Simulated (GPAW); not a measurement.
# Sr(110): dipole along the normal against field, fitted and tested on a withheld row

System: Sr(110), 9 Sr in the cell. Cell as run: a = 6.080, b = 4.299, c = 31.197 Å, angles 90.0, 90.0, 90.0°, 9 atoms. From the study “Screening of a field by a 9-layer slab of Sr(110)”.

Method: GPAW, PAW setups; slab in vacuum, relaxation; induced dipole against applied field (GPAW 26.7.0). Settings shared by all rows: cutoff 400 eV. The in-plane lattice was kept as typed, which isn't the functional's own and leaves some strain; spin-orbit coupling and temperature are left out.

The table, with one value held back:

| field (V/Å) | dipole along the normal (e·Å) |
| --- | --- |
| -0.2 | -0.642 |
| -0.1 | -0.321 |
| -0.05 | ? |
| 0 | 0.000 |
| 0.05 | 0.160 |
| 0.1 | 0.320 |
| 0.2 | 0.642 |
| 0.3 | 0.964 |

What dipole along the normal should the row at field = -0.05 V/Å hold? Fit a suitable law to the other rows.

**Law.** In a weak field the induced dipole is proportional to the field, so the points should lie on a straight line whose intercept is the permanent dipole. In symbols, p = c0 + c1 F, with dipole along the normal in e·Å.

**Fit.** Least squares on 7 rows: the means are 0.05 for F and 0.160429 for the value; the sums about the means are Sxx = 0.175 and Sxy = 0.56195. So c1 = Sxy/Sxx = 3.21114 and c0 = 0.160429 − c1 × 0.05 = -1.2857e-4.

| field (V/Å) | computed | fit | computed − fit |
| --- | --- | --- | --- |
| -0.2 | -0.642 | -0.6424 | 0.0004 |
| -0.1 | -0.321 | -0.3212 | 0.0002 |
| 0 | 0.000 | -0.0001 | 0.0001 |
| 0.05 | 0.160 | 0.1604 | -0.0004 |
| 0.1 | 0.320 | 0.3210 | -0.0010 |
| 0.2 | 0.642 | 0.6421 | -0.0001 |
| 0.3 | 0.964 | 0.9632 | 0.0008 |

The slope, 3.21 e Å²/V, is the response of the cell; times 14.40 eV Å it is a polarisability volume α of 46.2 Å³. Over the cell's area of 26.14 Å², 4πα/A = 22.2 Å, which in a slab model is d (1 − 1/ε).

**Prediction.** At field = -0.05 V/Å the law predicts -0.1607 e·Å. The computed value is -0.161 e·Å, within one unit of its last digit of the prediction. The row lies between fitted rows, so this is an interpolation. The miss is of the size of the rounding of the printed values.

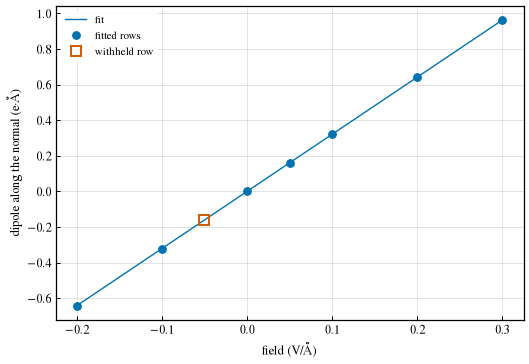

The rows, the fitted law and the withheld row.

Measured cost of this study's runs, whether or not they are used above (GPAW, whole script, PBE, Sr, 9 atoms, k-mesh 5×7, cutoff 400 eV): 8 runs, 4.6 to 7.1 min each, on 1 thread of Intel Xeon 6975P-C (Granite Rapids), shared host.

[Hosts, paths, dates, database ids (printed as entryN), source tags and the programs' standing remarks are cut or masked in the printed files.]
